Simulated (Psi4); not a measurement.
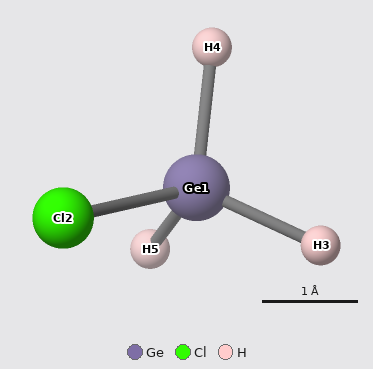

The structure (ball-and-stick view, seen at a tilt; atoms are numbered from 1 in the order of the input). Sticks mark near contacts.

Run report: GeH$_{3}$Cl, field calculation

GeH$_{3}$Cl, computed with SOS-MP2/def2-TZVPP, RHF, in an applied electric field (Psi4 1.11).

The geometry comes from this level: GFN2-xTB.

### Input file (input.in)
```
memory 1600 MB

molecule system {
  0 1
  Ge    -0.000930     0.001050    -0.125220
  Cl     0.012430    -0.018860     1.959980
  H      1.414720     0.010340    -0.620760
  H     -0.717310     1.232700    -0.593990
  H     -0.708910    -1.225240    -0.620000
  symmetry c1
  no_reorient
  no_com
}

set basis def2-TZVPP
set reference rhf
set scf_type cd
set freeze_core true
set mp2_type conv
set perturb_h true
set perturb_with dipole
set perturb_dipole [0.0, 0.0, 0.002]

energy('sos-mp2')
print_variables()
```

Hardware: 1 thread of Intel Xeon (Sapphire Rapids), 64 GiB of memory available, shared host.

Run as:
```bash
psi4 -n 1 input.in input.out
```

### The program's output
```
Psi4 1.11 release

   => Loading Basis Set <=

    Name: DEF2-TZVPP
    Role: ORBITAL
    Keyword: BASIS

         ---------------------------------------------------------
                                   SCF
                              RHF Reference
                        1 Threads,   1525 MiB Core
         ---------------------------------------------------------

  ==> Geometry <==

    Molecular point group: c1
    Full point group: C1

    Geometry (in Angstrom), charge = 0, multiplicity = 1:

       Center              X                  Y                   Z               Mass
    ------------   -----------------  -----------------  -----------------  -----------------
         GE          -0.000930000000     0.001050000000    -0.125220000000    73.921177761000
         CL           0.012430000000    -0.018860000000     1.959980000000    34.968852682000
         H            1.414720000000     0.010340000000    -0.620760000000     1.007825032230
         H           -0.717310000000     1.232700000000    -0.593990000000     1.007825032230
         H           -0.708910000000    -1.225240000000    -0.620000000000     1.007825032230

  Running in c1 symmetry.

  Rotational constants: A =      2.76946  B =      0.12068  C =      0.12068 [cm^-1]
  Rotational constants: A =  83026.43597  B =   3618.02986  C =   3617.94121 [MHz]
  Nuclear repulsion =  181.852885007531114

  Charge       = 0
  Multiplicity = 1
  Electrons    = 52
  Nalpha       = 26
  Nbeta        = 26

  ==> Algorithm <==

  SCF Algorithm Type is CD.
  DIIS enabled.
  MOM disabled.
  Fractional occupation disabled.
  Guess Type is SAD.
  Energy threshold   = 1.00e-08
  Density threshold  = 1.00e-08
  Integral threshold = 1.00e-12

  ==> Primary Basis <==

  Basis Set: DEF2-TZVPP
    Blend: DEF2-TZVPP
    Number of shells: 48
    Number of basis functions: 132
    Number of Cartesian functions: 148
    Spherical Harmonics?: true
    Max angular momentum: 3

  ==> Integral Setup <==

  ==> CDJK: Cholesky-decomposed J/K Matrices <==

    J tasked:                     Yes
    K tasked:                     Yes
    wK tasked:                     No
    Integrals threads:              1
    Memory [MiB]:                1144
    Algorithm:                   Core
    Integral Cache:              NONE
    Schwarz Cutoff:             1E-12
    Cholesky tolerance:      1.00E-04
    No. Cholesky vectors:         604

  Perturbing V by 0.002000 mu(z).
  Minimum eigenvalue in the overlap matrix is 5.1000688276E-03.
  Reciprocal condition number of the overlap matrix is 1.0249856808E-03.
    Using symmetric orthogonalization.

  ==> Pre-Iterations <==

  SCF Guess: Superposition of Atomic Densities via on-the-fly atomic UHF (no occupation information).

   -------------------------
    Irrep   Nso     Nmo
   -------------------------
     A        132     132
   -------------------------
    Total     132     132
   -------------------------

  ==> Iterations <==

                        Total Energy        Delta E     RMS |[F,P]|

   @RHF iter SAD: -2532.80886091222692   -2.53281e+03   0.00000e+00
   @RHF iter   1: -2535.40206295540520   -2.59320e+00   2.07757e-02 DIIS/ADIIS
   @RHF iter   2: -2535.84148957827119   -4.39427e-01   1.92652e-02 DIIS/ADIIS
   @RHF iter   3: -2536.65504984460313   -8.13560e-01   9.55539e-04 DIIS/ADIIS
   @RHF iter   4: -2536.65989388833168   -4.84404e-03   2.10423e-04 DIIS/ADIIS
   @RHF iter   5: -2536.66028403393284   -3.90146e-04   3.26143e-05 DIIS
   @RHF iter   6: -2536.66030585872250   -2.18248e-05   1.26856e-05 DIIS
   @RHF iter   7: -2536.66030869214774   -2.83343e-06   3.87964e-06 DIIS
   @RHF iter   8: -2536.66030906483456   -3.72687e-07   7.52378e-07 DIIS
   @RHF iter   9: -2536.66030907721233   -1.23778e-08   1.63798e-07 DIIS
   @RHF iter  10: -2536.66030907781533   -6.02995e-10   2.69710e-08 DIIS
   @RHF iter  11: -2536.66030907782897   -1.36424e-11   6.38532e-09 DIIS
  Energy and wave function converged.

  ==> Post-Iterations <==

    Orbital Energies [Eh]
    ---------------------

    Doubly Occupied:

       1A   -405.260467     2A   -104.826375     3A    -52.168318
       4A    -46.256482     5A    -46.255649     6A    -46.255648
       7A    -10.556752     8A     -8.023554     9A     -8.022326
      10A     -8.022326    11A     -7.213693    12A     -5.191238
      13A     -5.188533    14A     -5.188528    15A     -1.667796
      16A     -1.664584    17A     -1.664575    18A     -1.659333
      19A     -1.659306    20A     -1.098186    21A     -0.745770
      22A     -0.525384    23A     -0.525296    24A     -0.522958
      25A     -0.448974    26A     -0.448943

    Virtual:

      27A      0.123752    28A      0.148285    29A      0.169835
      30A      0.169899    31A      0.287907    32A      0.287959
      33A      0.316980    34A      0.317014    35A      0.320953
      36A      0.363981    37A      0.444074    38A      0.444264
      39A      0.444806    40A      0.529842    41A      0.529927
      42A      0.537394    43A      0.592336    44A      0.592405
      45A      0.630434    46A      0.701403    47A      0.701550
      48A      0.776318    49A      0.776664    50A      0.814352
      51A      0.821862    52A      0.980943    53A      0.981216
      54A      1.019769    55A      1.027459    56A      1.027547
      57A      1.164060    58A      1.164121    59A      1.248678
      60A      1.312615    61A      1.313181    62A      1.314382
      63A      1.445841    64A      1.486594    65A      1.486737
      66A      1.563927    67A      1.564101    68A      1.581945
      69A      1.584547    70A      1.716047    71A      1.758413
      72A      1.758453    73A      2.106238    74A      2.106258
      75A      2.193354    76A      2.193433    77A      2.231862
      78A      2.409849    79A      2.410323    80A      2.447700
      81A      2.447779    82A      2.547004    83A      2.558583
      84A      2.558588    85A      2.699534    86A      2.699639
      87A      2.761521    88A      2.761693    89A      2.820881
      90A      2.945971    91A      2.986072    92A      2.986329
      93A      3.172460    94A      3.172742    95A      3.210503
      96A      3.417954    97A      3.530548    98A      3.530622
      99A      3.624588   100A      3.624936   101A      3.664546
     102A      3.904889   103A      3.906484   104A      3.907130
     105A      3.978793   106A      4.000424   107A      4.000609
     108A      4.132211   109A      4.146610   110A      4.146637
     111A      4.219758   112A      4.337983   113A      4.361193
     114A      4.361742   115A      4.486739   116A      4.487444
     117A      4.704936   118A      4.963962   119A      4.964027
     120A      5.339437   121A      5.403281   122A      5.403727
     123A      6.959484   124A      8.670685   125A      8.670701
     126A      8.759679   127A      8.759774   128A      8.784086
     129A     11.506552   130A     11.506568   131A     11.810744
     132A     25.808328

    Final Occupation by Irrep:
              A
    DOCC [    26 ]
    NA   [    26 ]
    NB   [    26 ]

  @RHF Final Energy: -2536.66030907782897

   => Energetics <=

    Nuclear Repulsion Energy =            181.8528850075311141
    One-Electron Energy =               -3894.9043992026158776
    Two-Electron Energy =                1176.3912051172555948
    Total Energy =                      -2536.6603090778289697

Computation Completed

Properties will be evaluated at   0.000000,   0.000000,   0.000000 [a0]

Properties computed using the SCF density matrix

 Multipole Moments:

 ------------------------------------------------------------------------------------
     Multipole            Electronic (a.u.)      Nuclear  (a.u.)        Total (a.u.)
 ------------------------------------------------------------------------------------

 L = 1.  Multiply by 2.5417464519 to convert [e a0] to [Debye]
 Dipole X            :         -0.3259558            0.3213479           -0.0046079
 Dipole Y            :          0.5149369           -0.5087521            0.0061849
 Dipole Z            :        -52.6749963           51.9256488           -0.7493475
 Magnitude           :                                                    0.7493872

 ------------------------------------------------------------------------------------

	total time  =         10 seconds =       0.17 minutes
 MINTS: Wrapper to libmints.

   Calculation information:
      Number of threads:                 1
      Number of atoms:                   5
      Number of AO shells:              48
      Number of SO shells:              48
      Number of primitives:             89
      Number of atomic orbitals:       148
      Number of basis functions:       132

      Number of irreps:                  1
      Integral cutoff                 1.00e-12
      Number of functions per irrep: [ 132 ]

 OEINTS: Overlap, kinetic, potential, dipole, and quadrupole integrals
         stored in file 35.

      Computing two-electron integrals...done
      Computed 32617454 non-zero two-electron integrals.
        Stored in file 33.

  Module OCC Options:
  ----------------------------------------------------------------------------
  ACTIVE                        => (empty)
  BASIS_RELATIVISTIC            => (empty)
  BENCH                         => (empty)
  CACHELEVEL                    => (empty)
  CCL_ENERGY                    => (empty)
  CC_MAXITER                    => (empty)
  CC_TYPE                       => (empty)
  CEPA_OS_SCALE                 => (empty)
  CEPA_SOS_SCALE                => (empty)
  CEPA_SS_SCALE                 => (empty)
  CEPA_TYPE                     => (empty)
  CI_TYPE                       => (empty)
  CUBEPROP_BASIS_FUNCTIONS      => (empty)
  CUBEPROP_FILEPATH             => (empty)
  CUBEPROP_ISOCONTOUR_THRESHOLD => (empty)
  CUBEPROP_ORBITALS             => (empty)
  CUBEPROP_TASKS                => (empty)
  CUBIC_BASIS_TOLERANCE         => (empty)
  CUBIC_BLOCK_MAX_POINTS        => (empty)
  CUBIC_GRID_OVERAGE            => (empty)
  CUBIC_GRID_SPACING            => (empty)
  CUTOFF                        => (empty)
  DDX                           => (empty)
  DEBUG                         => (empty)
  DERTYPE                       => (empty)
  DF_BASIS_CC                   => (empty)
  DIE_IF_NOT_CONVERGED          => (empty)
  DIIS_MAX_VECS                 => (empty)
  DIIS_MIN_VECS                 => (empty)
  DKH_ORDER                     => (empty)
  DOCC                          => (empty)
  DO_DIIS                       => (empty)
  DO_LEVEL_SHIFT                => (empty)
  DO_SCS                        => (empty)
  DO_SOS                        => (empty)
  E3_SCALE                      => (empty)
  EA_POLES                      => (empty)
  EKT_EA                        => (empty)
  EKT_IP                        => (empty)
  EP_EA_POLES                   => (empty)
  EP_IP_POLES                   => (empty)
  EP_MAXITER                    => (empty)
  EXTERNAL_POTENTIAL_SYMMETRY   => (empty)
  E_CONVERGENCE                 => 1e-06           !
  FREEZE_CORE                   => TRUE            !
  FREEZE_CORE_POLICY            => (empty)
  FROZEN_DOCC                   => (empty)
  FROZEN_UOCC                   => (empty)
  INTEGRAL_PACKAGE              => (empty)
  IP_POLES                      => (empty)
  LEVEL_SHIFT                   => (empty)
  LITERAL_CFOUR                 => (empty)
  LS_THC_BASIS_TOLERANCE        => (empty)
  LS_THC_DF                     => (empty)
  LS_THC_PRUNING_SCHEME         => (empty)
  LS_THC_RADIAL_POINTS          => (empty)
  LS_THC_SPHERICAL_POINTS       => (empty)
  LS_THC_S_EPSILON              => (empty)
  LS_THC_WEIGHTS_TOLERANCE      => (empty)
  MAT_NUM_COLUMN_PRINT          => (empty)
  MAX_MOGRAD_CONVERGENCE        => (empty)
  MAX_RADIAL_MOMENT             => (empty)
  MBIS_D_CONVERGENCE            => (empty)
  MBIS_MAXITER                  => (empty)
  MBIS_PRUNING_SCHEME           => (empty)
  MBIS_RADIAL_POINTS            => (empty)
  MBIS_SPHERICAL_POINTS         => (empty)
  MOGRAD_DAMPING                => (empty)
  MOLDEN_WITH_VIRTUAL           => (empty)
  MO_MAXITER                    => (empty)
  MO_READ                       => (empty)
  MO_STEP_MAX                   => (empty)
  MO_WRITE                      => (empty)
  MP2_OS_SCALE                  => (empty)
  MP2_SOS_SCALE                 => (empty)
  MP2_SOS_SCALE2                => (empty)
  MP2_SS_SCALE                  => (empty)
  MP2_TYPE                      => CONV            !
  MP_TYPE                       => (empty)
  NAT_ORBS                      => (empty)
  NUM_FROZEN_DOCC               => (empty)
  NUM_FROZEN_UOCC               => (empty)
  NUM_GPUS                      => (empty)
  OCC_ORBS_PRINT                => (empty)
  OEPROP                        => (empty)
  OPT_METHOD                    => (empty)
  ORBITAL_OPTIMIZER_PACKAGE     => (empty)
  ORB_OPT                       => FALSE           !
  ORB_RESP_SOLVER               => (empty)
  ORTH_TYPE                     => (empty)
  OS_SCALE                      => (empty)
  PARENT_SYMMETRY               => (empty)
  PCG_BETA_TYPE                 => (empty)
  PCG_CONVERGENCE               => (empty)
  PCG_MAXITER                   => (empty)
  PCM                           => (empty)
  PE                            => (empty)
  PRINT                         => (empty)
  PRINT_NOONS                   => (empty)
  PROPERTIES                    => (empty)
  PROPERTIES_ORIGIN             => (empty)
  PUREAM                        => (empty)
  QC_MODULE                     => (empty)
  RAS1                          => (empty)
  RAS2                          => (empty)
  RAS3                          => (empty)
  RAS4                          => (empty)
  RELATIVISTIC                  => (empty)
  RELAXED                       => (empty)
  REMP_A                        => (empty)
  RESTRICTED_DOCC               => (empty)
  RESTRICTED_UOCC               => (empty)
  RMS_MOGRAD_CONVERGENCE        => (empty)
  R_CONVERGENCE                 => (empty)
  SCF_TYPE                      => CD              !
  SCREENING                     => (empty)
  SCS_TYPE                      => (empty)
  SOCC                          => (empty)
  SOS_TYPE                      => (empty)
  SPIN_SCALE_TYPE               => SOS             !
  SS_SCALE                      => (empty)
  SYMMETRIZE                    => (empty)
  TPDM_ABCD_TYPE                => (empty)
  WFN                           => (empty)
  WFN_TYPE                      => OMP2            !
  WRITER_FILE_LABEL             => (empty)
  ZORA_BASIS_TOLERANCE          => (empty)
  ZORA_NR_DEBUG                 => (empty)
  ZORA_PRUNING_SCHEME           => (empty)
  ZORA_RADIAL_POINTS            => (empty)
  ZORA_SPHERICAL_POINTS         => (empty)

 ==============================================================================
 ==============================================================================
 ==============================================================================

                             MP2

 ==============================================================================
 ==============================================================================
 ==============================================================================

	MO spaces per irreps...

	IRREP   FC    OCC   VIR  FV
	==============================
	   A    14    12   106    0
	==============================

	Memory is   1600 MB
	Cost of iabc is    232 MB
	Cost of abcd is    960 MB
	Switching to the incore algorithm for iabc..
	Switching to the incore algorithm for abcd..

	Computing MP2 energy using SCF MOs (Canonical MP2)...
	==============================================================================
	Nuclear Repulsion Energy (a.u.)    :   181.85288500753111
	SCF Energy (a.u.)                  : -2536.66030907782897
	REF Energy (a.u.)                  : -2536.66030907782897
	Alpha-Alpha Contribution (a.u.)    :    -0.05898814501846
	Alpha-Beta Contribution (a.u.)     :    -0.33691686818616
	Beta-Beta Contribution (a.u.)      :    -0.05898814501846
	Scaled_SS Correlation Energy (a.u.):    -0.03932543001231
	Scaled_OS Correlation Energy (a.u.):    -0.40430024182339
	SCS-MP2 Total Energy (a.u.)        : -2537.10393474966486
	SOS-MP2 Total Energy (a.u.)        : -2537.06460931965239
	SCSN-MP2 Total Energy (a.u.)       : -2536.86794734829436
	SCS-MP2-VDW Total Energy (a.u.)    : -2537.15055081412584
	SOS-PI-MP2 Total Energy (a.u.)     : -2537.13199269328970
	MP2 Correlation Energy (a.u.)      :    -0.45489315822309
	MP2 Total Energy (a.u.)            : -2537.11520223605203
	==============================================================================

	total time  =          6 seconds =       0.10 minutes

  Variable Map:
  ----------------------------------------------------------------------------
  "CURRENT CORRELATION ENERGY"           =>      -0.404300241823
  "CURRENT ENERGY"                       =>   -2537.064609319652
  "CURRENT REFERENCE ENERGY"             =>   -2536.660309077829
  "DD SOLVATION ENERGY"                  =>       0.000000000000
  "HF KINETIC ENERGY"                    =>    2536.807705648046
  "HF POTENTIAL ENERGY"                  =>   -5073.468014725875
  "HF TOTAL ENERGY"                      =>   -2536.660309077829
  "HF VIRIAL RATIO"                      =>       1.999941896830
  "MP2 CORRELATION ENERGY"               =>      -0.454893158223
  "MP2 DOUBLES ENERGY"                   =>      -0.454893158223
  "MP2 OPPOSITE-SPIN CORRELATION ENERGY" =>      -0.336916868186
  "MP2 SAME-SPIN CORRELATION ENERGY"     =>      -0.117976290037
  "MP2 SINGLES ENERGY"                   =>       0.000000000000
  "MP2 TOTAL ENERGY"                     =>   -2537.115202236052
  "NUCLEAR REPULSION ENERGY"             =>     181.852885007531
  "ONE-ELECTRON ENERGY"                  =>   -3894.904399202616
  "PCM POLARIZATION ENERGY"              =>       0.000000000000
  "PE ENERGY"                            =>       0.000000000000
  "SCF ITERATION ENERGY"                 =>   -2536.660309077829
  "SCF ITERATIONS"                       =>      11.000000000000
  "SCF TOTAL ENERGY"                     =>   -2536.660309077829
  "SCS(N)-MP2 CORRELATION ENERGY"        =>      -0.207638270465
  "SCS(N)-MP2 TOTAL ENERGY"              =>   -2536.867947348294
  "SCS-MP2 CORRELATION ENERGY"           =>      -0.443625671836
  "SCS-MP2 TOTAL ENERGY"                 =>   -2537.103934749665
  "SCS-MP2-VDW CORRELATION ENERGY"       =>      -0.490241736297
  "SCS-MP2-VDW TOTAL ENERGY"             =>   -2537.150550814126
  "SOS-MP2 CORRELATION ENERGY"           =>      -0.404300241823
  "SOS-MP2 TOTAL ENERGY"                 =>   -2537.064609319652
  "SOS-PI-MP2 CORRELATION ENERGY"        =>      -0.471683615461
  "SOS-PI-MP2 TOTAL ENERGY"              =>   -2537.131992693290
  "TWO-ELECTRON ENERGY"                  =>    1176.391205117256

  Array Variable Map:
  ----------------------------------------------------------------------------
  "CURRENT DIPOLE"                       =>      -0.004607919353 ... -0.749347464001 1 by 3
  "SCF DIPOLE"                           =>      -0.004607919353 ... -0.749347464001 1 by 3
  "SCF TOTAL ENERGIES"                   =>   -2532.808860912227 ... -2536.660309077829 1 by 12

    Psi4 run time: 0:00:19.44
```

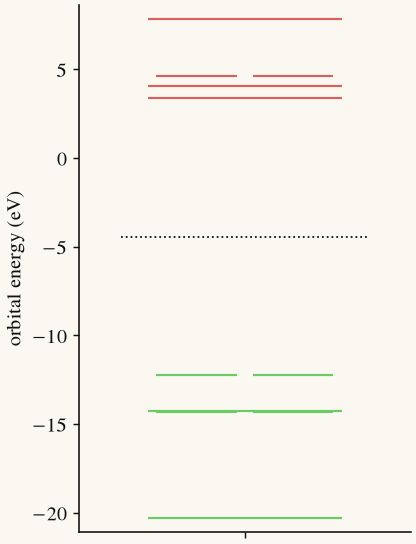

Orbital energies near the frontier (SCF reference); the dotted line parts filled from empty levels, and levels within 0.02 eV of each other stand side by side. Highest filled −12.22 eV, lowest empty 3.37 eV, 15.59 eV apart.

### Summary

```json
{"quantity": "outcome", "value": "converged"}
{"quantity": "total energy", "value": "−2537.064609 hartree"}
{"quantity": "SCF energy", "value": "−2536.660309 hartree"}
{"quantity": "MP2 energy", "value": "−2537.115202 hartree"}
{"quantity": "correlation energy", "value": "−0.404300 hartree"}
{"quantity": "basis functions", "value": "132"}
{"quantity": "HOMO of the SCF reference", "value": "−12.22 eV"}
{"quantity": "LUMO of the SCF reference", "value": "3.37 eV"}
{"quantity": "wall time", "value": "21 s"}
{"quantity": "peak memory", "value": "1.1 GiB"}
```
